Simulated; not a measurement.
Input

```
crystal:
  periodic: [false, false, false]
  atoms:
    - { symbol: C, position_ang: [-1.3691, -0.2547, 0.1798] }
    - { symbol: "N", position_ang: [-0.4844, -0.3973, -0.6941] }
    - { symbol: C, position_ang: [0.6902, 0.3639, -0.3944] }
    - { symbol: O, position_ang: [1.5414, -0.1691, 0.6877] }
    - { symbol: H, position_ang: [-2.3813, -0.732, 0.0262] }
    - { symbol: H, position_ang: [-1.3186, 0.4599, 1.0511] }
    - { symbol: H, position_ang: [0.523, 1.4133, -0.15] }
    - { symbol: H, position_ang: [1.4079, 0.3871, -1.2711] }
    - { symbol: H, position_ang: [1.1032, 0.16413, 1.47487] }
basis:
  gaussian: { orbitals: def2-SVP }
hamiltonian:
  xc: pbe
  dispersion: d4
relax:
  f_tol: 0.015
  max_steps: 40
output:
  orbitals: {}
```

Command:

```sh
dft run input.yaml --threads 1 --pin off --max-ram 2048MiB --backend cpu --events-out ev --progress --plain --runs-dir out
```

The fields are those of the relaxed geometry.

All numbers below come from RKS PBE-D4/def2-SVP.

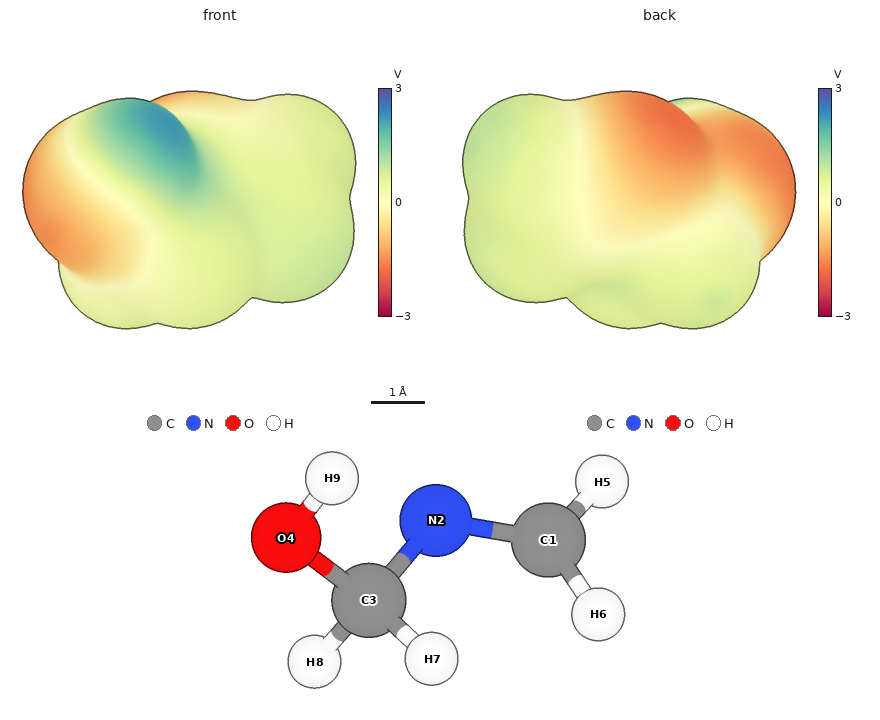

C2H5NO (SMILES C=NCO). The molecular electrostatic potential painted on the density surface at 0.002 e/bohr³, seen from the front and from behind; red is negative and blue positive. The bare structure is drawn below in the same view.

### Which sites attract a positive test charge, and which a negative one?

A positive charge is drawn to the negative regions and a negative charge to the positive ones. The most negative region (about −1.7 V) lies over N2, the most positive (about +2.2 V) over H9. N2 is a likely acceptor of a hydrogen bond.

Time and hardware: the PBE-D4/def2-SVP relaxation behind this (9 atoms in its input) took 35 s of wall time on one thread of Arm Neoverse V2. The host was shared, so the time is rough. The program was a development build.
